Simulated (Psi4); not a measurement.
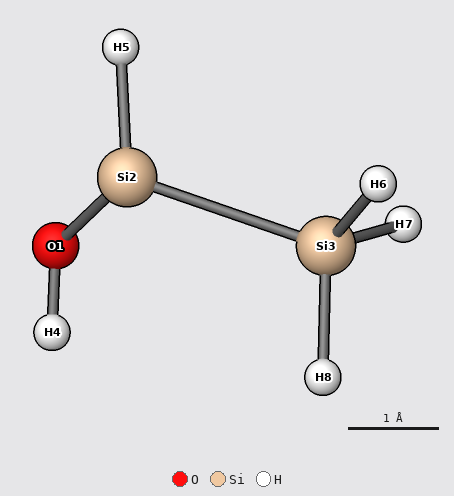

Figure 1. The structure as given in the input (ball-and-stick view, seen at a tilt; atoms are numbered from 1 in the order of the input).

**Si$_{2}$H$_{5}$O (charge −1): single-point calculation**

The run: single-point calculation of Si$_{2}$H$_{5}$O, charge −1. Method and program: MP2/def2-SVPD, RHF (Psi4 1.11).

The geometry was optimised with mp2/def2-SVPD (4 decimals).

### Input (h5osi2.py)
```python
import psi4
from rdkit import Chem

psi4.set_memory('1600 MB')
psi4.set_num_threads(1)
psi4.core.set_output_file('output.dat', False)

rd = Chem.SDMolSupplier('h5osi2.sdf', removeHs=False, sanitize=False)[0]
xyz = rd.GetConformer().GetPositions()
atoms = '\n'.join(f'{a.GetSymbol()} {x:.4f} {y:.4f} {z:.4f}' for a, (x, y, z) in zip(rd.GetAtoms(), xyz))
mol = psi4.geometry('-1 1\n' + atoms + '\nsymmetry c1')

psi4.set_options(dict(basis='def2-SVPD', reference='rhf', num_frozen_docc=11))

e_tot = psi4.energy("mp2")
print(f'mp2 energy: {e_tot:.10f} Eh')
for k, v in sorted(psi4.core.scalar_variables().items()):
    print(f'{k:45s} {v:18.10f}')
```

### File h5osi2.sdf
```

     RDKit          3D

  8  7  0  0  0  0  0  0  0  0999 V2000
   -0.9385    0.9161   -1.7517 O   0  0  0  0  0  0  0  0  0  0  0  0
    0.0963    1.1487   -0.4184 Si  0  0  0  0  0  3  0  0  0  0  0  0
    0.3146   -0.7762    0.9323 Si  0  0  0  0  0  4  0  0  0  0  0  0
   -1.8336    0.6099   -1.5595 H   0  0  0  0  0  0  0  0  0  0  0  0
    1.3803    1.5750   -1.0319 H   0  0  0  0  0  0  0  0  0  0  0  0
    1.1955   -0.4517    2.0831 H   0  0  0  0  0  0  0  0  0  0  0  0
    0.8794   -1.9345    0.1910 H   0  0  0  0  0  0  0  0  0  0  0  0
   -1.0286   -1.1524    1.4450 H   0  0  0  0  0  0  0  0  0  0  0  0
  2  1  1  0
  3  2  1  0
  4  1  1  0
  5  2  1  0
  6  3  1  0
  7  3  1  0
  8  3  1  0
M  CHG  1   2  -1
M  END
$$$$
```

Machine: 1 thread of Intel Xeon @ 2.50GHz (Skylake/Cascade Lake), 96 GiB of memory available, shared host.

Launch command:
```bash
python h5osi2.py
```

### The program's output
```
SCF Algorithm Type (re)set to DF.

   => Loading Basis Set <=

    Name: DEF2-SVPD
    Role: ORBITAL
    Keyword: BASIS

         ---------------------------------------------------------
                                   SCF
                              RHF Reference
                        1 Threads,   1525 MiB Core
         ---------------------------------------------------------

  ==> Geometry <==

    Molecular point group: c1
    Full point group: C1

    Geometry (in Angstrom), charge = -1, multiplicity = 1:

       Center              X                  Y                   Z               Mass
    ------------   -----------------  -----------------  -----------------  -----------------
         O           -0.900599650929     0.608128800980    -1.589279330448    15.994914619570
         SI           0.134200349071     0.840728800980    -0.255979330448    27.976926534650
         SI           0.352500349071    -1.084171199020     1.094720669552    27.976926534650
         H           -1.795699650929     0.301928800980    -1.397079330448     1.007825032230
         H            1.418200349071     1.267028800980    -0.869479330448     1.007825032230
         H            1.233400349071    -0.759671199020     2.245520669552     1.007825032230
         H            0.917300349071    -2.242471199020     0.353420669552     1.007825032230
         H           -0.990699650929    -1.460371199020     1.607420669552     1.007825032230

  Running in c1 symmetry.

  Rotational constants: A =      0.57089  B =      0.10874  C =      0.09610 [cm^-1]
  Rotational constants: A =  17114.77603  B =   3259.80196  C =   2881.13304 [MHz]
  Nuclear repulsion =  141.348772659595397

  Charge       = -1
  Multiplicity = 1
  Electrons    = 42
  Nalpha       = 21
  Nbeta        = 21

  ==> Algorithm <==

  SCF Algorithm Type is DF.
  DIIS enabled.
  MOM disabled.
  Fractional occupation disabled.
  Guess Type is SAD.
  Energy threshold   = 1.00e-08
  Density threshold  = 1.00e-08
  Integral threshold = 1.00e-12

  ==> Primary Basis <==

  Basis Set: DEF2-SVPD
    Blend: DEF2-SVPD
    Number of shells: 49
    Number of basis functions: 111
    Number of Cartesian functions: 117
    Spherical Harmonics?: true
    Max angular momentum: 2

   => Loading Basis Set <=

    Name: (DEF2-SVPD AUX)
    Role: JKFIT
    Keyword: DF_BASIS_SCF

  ==> Integral Setup <==

  DFHelper Memory: AOs need 0.042 GiB; user supplied 1.118 GiB.
  SCF_SUBTYPE=INCORE selected. In-core MEM_DF algorithm will be used.
  Using in-core AOs.

  ==> MemDFJK: Density-Fitted J/K Matrices <==

    J tasked:                   Yes
    K tasked:                   Yes
    wK tasked:                   No
    Memory [MiB]:              1144
    Algorithm:                 Core
    Schwarz Cutoff:           1E-12
    Mask sparsity (%):       1.1525
    Fitting Condition:        1E-10

   => Auxiliary Basis Set <=

  Basis Set: (DEF2-SVPD AUX)
    Blend: DEF2-UNIVERSAL-JKFIT
    Number of shells: 131
    Number of basis functions: 423
    Number of Cartesian functions: 503
    Spherical Harmonics?: true
    Max angular momentum: 4

  Minimum eigenvalue in the overlap matrix is 3.6465003964E-04.
  Reciprocal condition number of the overlap matrix is 4.8849711793E-05.
    Using symmetric orthogonalization.

  ==> Pre-Iterations <==

  SCF Guess: Superposition of Atomic Densities via on-the-fly atomic UHF (no occupation information).

   -------------------------
    Irrep   Nso     Nmo
   -------------------------
     A        111     111
   -------------------------
    Total     111     111
   -------------------------

  ==> Iterations <==

                           Total Energy        Delta E     RMS |[F,P]|

   @DF-RHF iter SAD:  -654.45104664533437   -6.54451e+02   0.00000e+00
   @DF-RHF iter   1:  -655.24696858002631   -7.95922e-01   4.41934e-03 ADIIS/DIIS
   @DF-RHF iter   2:  -655.33974062785092   -9.27720e-02   3.03562e-03 ADIIS/DIIS
   @DF-RHF iter   3:  -655.38470940733464   -4.49688e-02   4.04490e-04 ADIIS/DIIS
   @DF-RHF iter   4:  -655.38703980701314   -2.33040e-03   1.15187e-04 ADIIS/DIIS
   @DF-RHF iter   5:  -655.38736129641188   -3.21489e-04   3.24709e-05 DIIS
   @DF-RHF iter   6:  -655.38740768584660   -4.63894e-05   1.12643e-05 DIIS
   @DF-RHF iter   7:  -655.38741577667702   -8.09083e-06   3.89030e-06 DIIS
   @DF-RHF iter   8:  -655.38741682697912   -1.05030e-06   1.13069e-06 DIIS
   @DF-RHF iter   9:  -655.38741690438974   -7.74106e-08   3.76847e-07 DIIS
   @DF-RHF iter  10:  -655.38741691302732   -8.63758e-09   1.50201e-07 DIIS
   @DF-RHF iter  11:  -655.38741691451241   -1.48509e-09   5.48764e-08 DIIS
   @DF-RHF iter  12:  -655.38741691473194   -2.19529e-10   1.94928e-08 DIIS
   @DF-RHF iter  13:  -655.38741691475559   -2.36469e-11   4.97465e-09 DIIS
  Energy and wave function converged.

  ==> Post-Iterations <==

    Orbital Energies [Eh]
    ---------------------

    Doubly Occupied:

       1A    -68.574415     2A    -68.540685     3A    -20.365334
       4A     -5.944120     5A     -5.905229     6A     -4.054277
       7A     -4.054195     8A     -4.053362     9A     -4.015642
      10A     -4.014683    11A     -4.013631    12A     -1.119509
      13A     -0.561407    14A     -0.524441    15A     -0.398015
      16A     -0.346158    17A     -0.339190    18A     -0.318231
      19A     -0.315713    20A     -0.208032    21A     -0.027244

    Virtual:

      22A      0.219104    23A      0.235134    24A      0.267177
      25A      0.291883    26A      0.296848    27A      0.302461
      28A      0.308709    29A      0.320891    30A      0.336185
      31A      0.337048    32A      0.353824    33A      0.357205
      34A      0.380646    35A      0.417086    36A      0.423676
      37A      0.428578    38A      0.458345    39A      0.465234
      40A      0.477073    41A      0.494148    42A      0.505562
      43A      0.512130    44A      0.520725    45A      0.538413
      46A      0.544931    47A      0.553265    48A      0.573990
      49A      0.584160    50A      0.595340    51A      0.602883
      52A      0.611876    53A      0.624964    54A      0.647424
      55A      0.668947    56A      0.672480    57A      0.678880
      58A      0.683277    59A      0.700320    60A      0.741449
      61A      0.787910    62A      0.832858    63A      0.854454
      64A      0.880560    65A      0.891734    66A      0.928641
      67A      0.954613    68A      0.997192    69A      1.002021
      70A      1.006805    71A      1.024760    72A      1.031788
      73A      1.108998    74A      1.132727    75A      1.157116
      76A      1.168508    77A      1.169117    78A      1.204424
      79A      1.230212    80A      1.245934    81A      1.309109
      82A      1.366988    83A      1.433495    84A      1.462955
      85A      1.466063    86A      1.508509    87A      1.589322
      88A      1.751166    89A      1.834295    90A      2.014198
      91A      2.075106    92A      2.119953    93A      2.127855
      94A      2.191036    95A      2.206078    96A      2.225919
      97A      2.259246    98A      2.308252    99A      2.329042
     100A      2.336839   101A      2.470972   102A      2.499714
     103A      2.663497   104A      2.717770   105A      2.723947
     106A      2.814808   107A      3.418947   108A      3.495476
     109A      3.593884   110A      3.709334   111A      4.453755

    Final Occupation by Irrep:
              A
    DOCC [    21 ]
    NA   [    21 ]
    NB   [    21 ]

  @DF-RHF Final Energy:  -655.38741691475559

   => Energetics <=

    Nuclear Repulsion Energy =            141.3487726595953973
    One-Electron Energy =               -1198.0853548555116959
    Two-Electron Energy =                 401.3491652811606514
    Total Energy =                       -655.3874169147557041

Computation Completed

Properties will be evaluated at   0.000000,   0.000000,   0.000000 [a0]

Properties computed using the SCF density matrix

 Multipole Moments:

 ------------------------------------------------------------------------------------
     Multipole            Electronic (a.u.)      Nuclear  (a.u.)        Total (a.u.)
 ------------------------------------------------------------------------------------

 L = 1.  Multiply by 2.5417464519 to convert [e a0] to [Debye]
 Dipole X            :         -1.1702330            0.7398548           -0.4303781
 Dipole Y            :          1.4058441           -2.7150057           -1.3091617
 Dipole Z            :         -1.9397576            1.8291556           -0.1106020
 Magnitude           :                                                    1.3825203

 ------------------------------------------------------------------------------------

	total time  =          2 seconds =       0.03 minutes

  //>>>>>>>>>>>>>>>>>>>>>>>>>>>>>>>>>>>//
  //               DFMP2               //
  //<<<<<<<<<<<<<<<<<<<<<<<<<<<<<<<<<<<//

   => Loading Basis Set <=

    Name: (DEF2-SVPD AUX)
    Role: RIFIT
    Keyword: DF_BASIS_MP2

	 --------------------------------------------------------
	                          DF-MP2
	      2nd-Order Density-Fitted Moller-Plesset Theory
	              RMP2 Wavefunction,   1 Threads

	 --------------------------------------------------------

   => Auxiliary Basis Set <=

  Basis Set: (DEF2-SVPD AUX)
    Blend: DEF2-SVPD-RI
    Number of shells: 113
    Number of basis functions: 335
    Number of Cartesian functions: 386
    Spherical Harmonics?: true
    Max angular momentum: 3

	 --------------------------------------------------------
	                 NBF =   111, NAUX =   335
	 --------------------------------------------------------
	   CLASS    FOCC     OCC    AOCC    AVIR     VIR    FVIR
	   PAIRS      11      21      10      90      90       0
	 --------------------------------------------------------

	-----------------------------------------------------------
	 ==================> DF-MP2 Energies <====================
	-----------------------------------------------------------
	 Reference Energy          =    -655.3874169147555904 [Eh]
	 Singles Energy            =      -0.0000000000000000 [Eh]
	 Same-Spin Energy          =      -0.0934276902128676 [Eh]
	 Opposite-Spin Energy      =      -0.3320450077002270 [Eh]
	 Correlation Energy        =      -0.4254726979130946 [Eh]
	 Total Energy              =    -655.8128896126686413 [Eh]
	-----------------------------------------------------------
	 ================> DF-SCS-MP2 Energies <==================
	-----------------------------------------------------------
	 SCS Same-Spin Scale       =       0.3333333333333333 [-]
	 SCS Opposite-Spin Scale   =       1.2000000000000000 [-]
	 SCS Same-Spin Energy      =      -0.0311425634042892 [Eh]
	 SCS Opposite-Spin Energy  =      -0.3984540092402725 [Eh]
	 SCS Correlation Energy    =      -0.4295965726445616 [Eh]
	 SCS Total Energy          =    -655.8170134874001178 [Eh]
	-----------------------------------------------------------

	total time  =          0 seconds =       0.00 minutes
```

### Standard output
```
mp2 energy: -655.8128896127 Eh
CURRENT CORRELATION ENERGY                         -0.4254726979
CURRENT ENERGY                                   -655.8128896127
CURRENT REFERENCE ENERGY                         -655.3874169148
CUSTOM SCS-MP2 CORRELATION ENERGY                  -0.4295965726
CUSTOM SCS-MP2 TOTAL ENERGY                      -655.8170134874
DD SOLVATION ENERGY                                 0.0000000000
HF KINETIC ENERGY                                 654.9480305776
HF POTENTIAL ENERGY                             -1310.3354474923
HF TOTAL ENERGY                                  -655.3874169148
HF VIRIAL RATIO                                     2.0006708721
MP2 CORRELATION ENERGY                             -0.4254726979
MP2 DOUBLES ENERGY                                 -0.4254726979
MP2 OPPOSITE-SPIN CORRELATION ENERGY               -0.3320450077
MP2 SAME-SPIN CORRELATION ENERGY                   -0.0934276902
MP2 SINGLES ENERGY                                 -0.0000000000
MP2 TOTAL ENERGY                                 -655.8128896127
NUCLEAR REPULSION ENERGY                          141.3487726596
ONE-ELECTRON ENERGY                             -1198.0853548555
PCM POLARIZATION ENERGY                             0.0000000000
PE ENERGY                                           0.0000000000
SCF ITERATION ENERGY                             -655.3874169148
SCF ITERATIONS                                     13.0000000000
SCF TOTAL ENERGY                                 -655.3874169148
SCS-MP2 CORRELATION ENERGY                         -0.4295965726
SCS-MP2 TOTAL ENERGY                             -655.8170134874
TWO-ELECTRON ENERGY                               401.3491652812
```

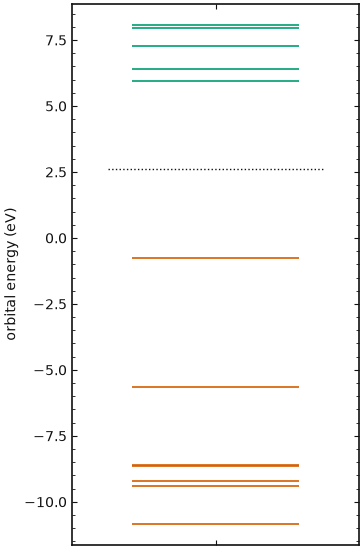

Figure 2. Orbital energies near the frontier (SCF reference); the dotted line parts filled from empty levels, and levels within 0.02 eV of each other stand side by side. Highest filled −0.74 eV, lowest empty 5.96 eV, 6.70 eV apart.

### Results in brief

- outcome: converged
- total energy: −655.812890 hartree
- SCF energy: −655.387417 hartree
- MP2 energy: −655.812890 hartree
- correlation energy: −0.425473 hartree
- basis functions: 111
- HOMO of the SCF reference: −0.74 eV
- LUMO of the SCF reference: 5.96 eV
- wall time: 3.3 s
- peak memory: 0.26 GiB
